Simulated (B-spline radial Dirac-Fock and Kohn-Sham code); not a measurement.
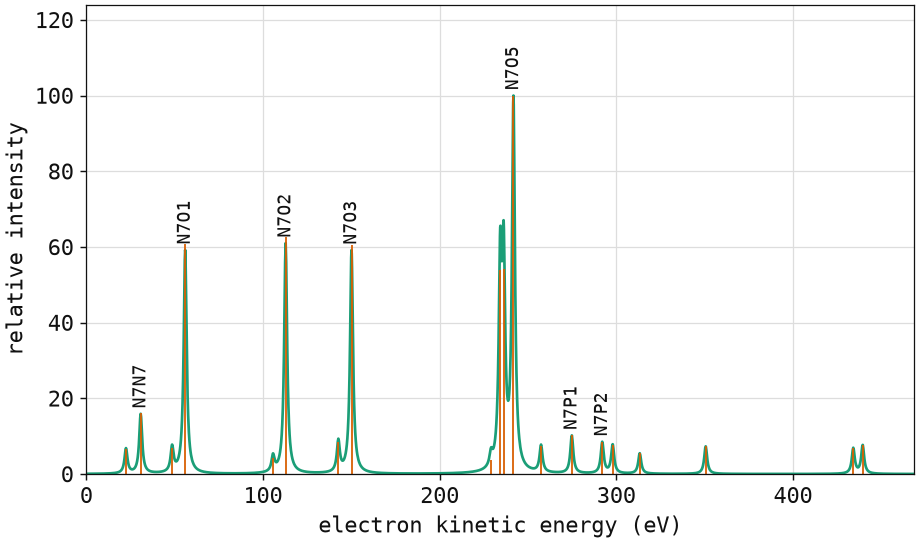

Auger and Coster–Kronig groups that fill an N5 (4d5/2) hole, broadened by 2.0 eV full width. Kinetic energies count from the vacuum level; very weak lines are left out. The figure is for Fr⁺, configuration [Rn], inside a Watson sphere of charge −1 and radius 1.8 Å that stands in for a crystal. Method: independent-particle Coulomb rates on relativistic LDA orbitals, configuration-average energies from Dirac–Fock (computed with a B-spline radial code). Widths ruled by Coster–Kronig decay come out up to twice the measured ones in this model.

**How wide is the N5 level from this decay?**

The non-radiative width is 6.21 eV.

**Which group is strongest?**

N5-N7O5 at 241.8 eV, 19 % of the non-radiative width.
